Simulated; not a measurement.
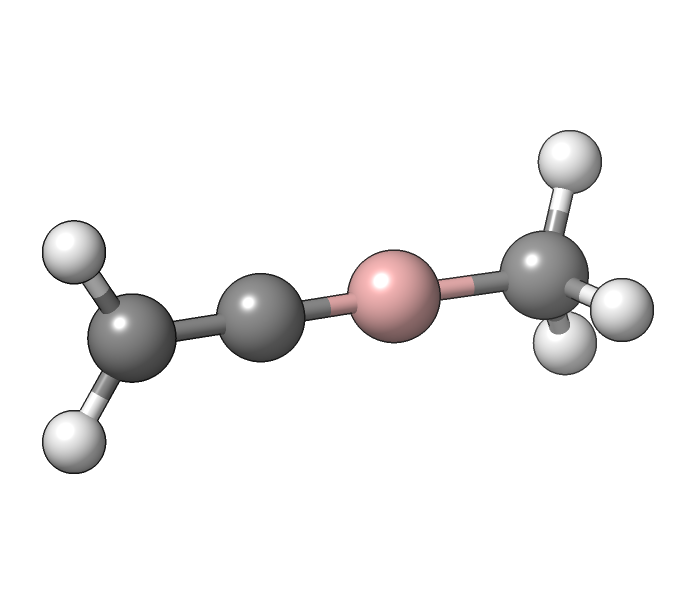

Colours: carbon grey, boron pink, hydrogen white.

Computed geometry: PBE-D4/def2-SVP optimisation. No frequency run is at hand to confirm it as a minimum.

### Count the atoms of each element.

C3H5B, 9 atoms: 3 carbon, 5 hydrogen and 1 boron.

### How many bonds of each kind are drawn?

5 C–H, 2 C–B, 1 C–C. Sticks follow a distance rule.

A run of the calculation behind this (9 atoms in its input) took 22 s of wall time on 2 threads of Arm Neoverse V2. The host was shared, so the time is rough. The program was a development build.
